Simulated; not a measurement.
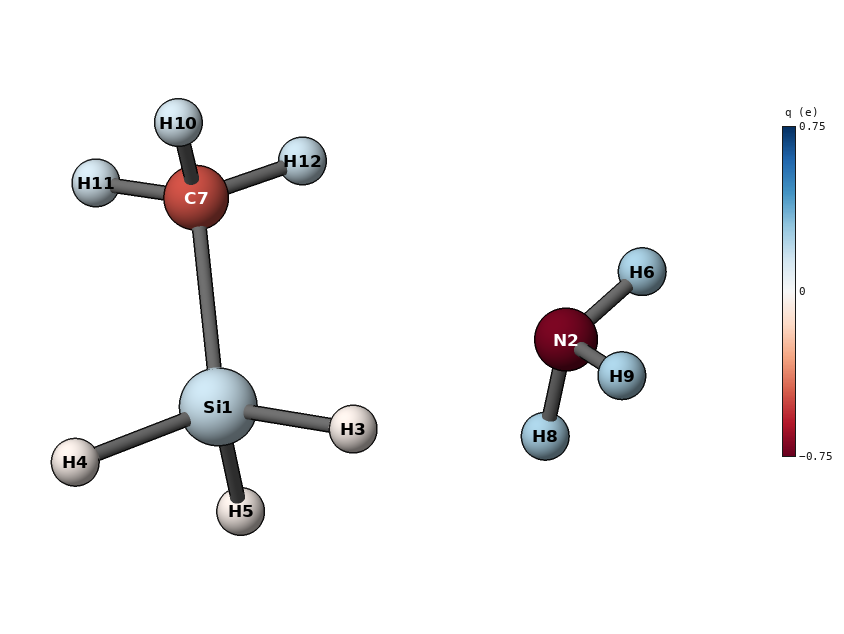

Atoms are coloured by their Mulliken charges. Computed geometry: PBE0-D4/def2-TZVP optimisation. Properties computed with RKS PBE0-D4/def2-TZVP.

List the Mulliken charges.

```json
{"atom": "Si1", "value (e)": "0.17"}
{"atom": "N2", "value (e)": "−0.71"}
{"atom": "H3", "value (e)": "−0.05"}
{"atom": "H4", "value (e)": "−0.04"}
{"atom": "H5", "value (e)": "−0.05"}
{"atom": "H6", "value (e)": "0.24"}
{"atom": "C7", "value (e)": "−0.48"}
{"atom": "H8", "value (e)": "0.25"}
{"atom": "H9", "value (e)": "0.25"}
{"atom": "H10", "value (e)": "0.13"}
{"atom": "H11", "value (e)": "0.13"}
{"atom": "H12", "value (e)": "0.16"}
```

Mulliken values depend strongly on the basis set and can even reverse the polarity of a bond.

The PBE0-D4/def2-TZVP run behind this (12 atoms in its input) needed 59 s (wall time) on 4 threads of Arm Neoverse V1. The host was shared, and the program was a development build.
